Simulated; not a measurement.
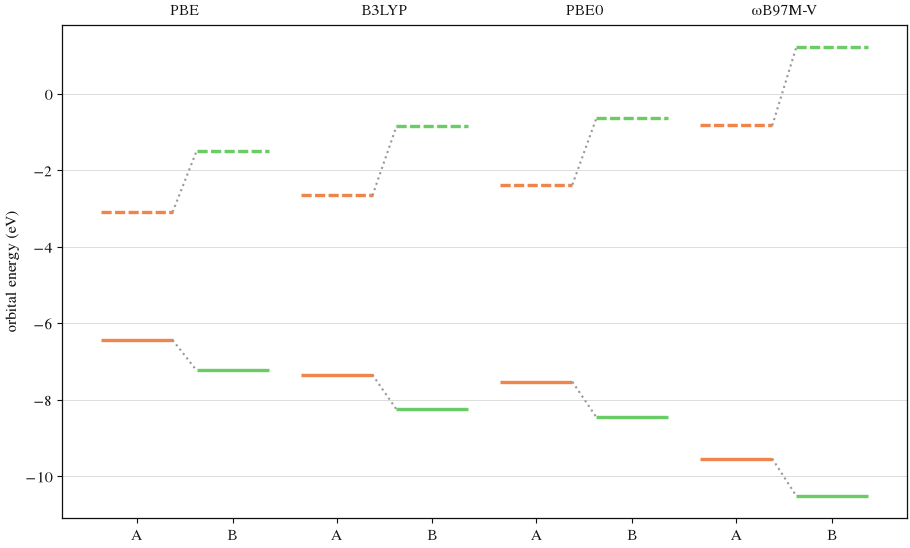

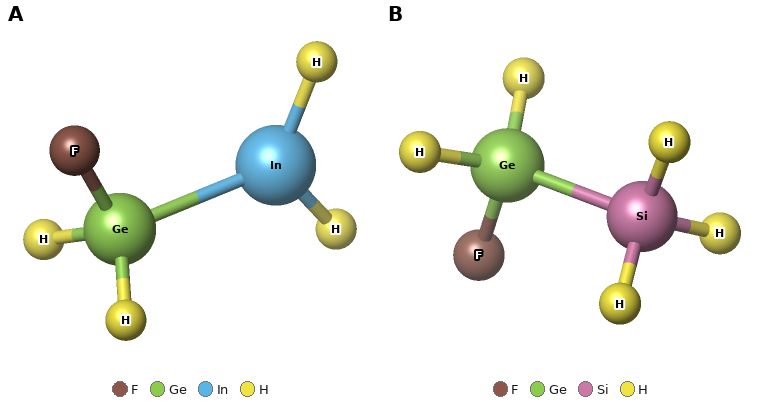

One change: A, InGeH₄F (SMILES [F][GeH2][InH2]), becomes B, GeSiH₅F (SMILES [F][GeH2][SiH3]). InH₂ on Ge is replaced by SiH₃. HOMO (solid) and LUMO (dashed) computed in def2-TZVPP at PBE0-D4/def2-TZVP geometries, both minima by their frequencies, gas phase. Empty levels above zero depend strongly on the basis.

What does the change do to HOMO and LUMO?

PBE: the HOMO falls by 0.79 eV, the LUMO rises by 1.60 eV, and the separation goes from 3.34 to 5.74 eV. B3LYP: the HOMO falls by 0.91 eV, the LUMO rises by 1.81 eV, and the separation goes from 4.69 to 7.40 eV. PBE0: the HOMO falls by 0.93 eV, the LUMO rises by 1.74 eV, and the separation goes from 5.15 to 7.82 eV. ωB97M-V: the HOMO falls by 0.97 eV, the LUMO rises by 2.04 eV, and the separation goes from 8.71 to 11.73 eV.

Do the functionals agree on the effect?

They agree on the direction for both levels; the HOMO shift lies between −0.97 and −0.79 eV and the LUMO shift between 1.60 and 2.04 eV, while the separations themselves differ by up to 6.0 eV between functionals.

Note: core potentials past krypton; spin-orbit coupling is left out, and with In it can shift these values.
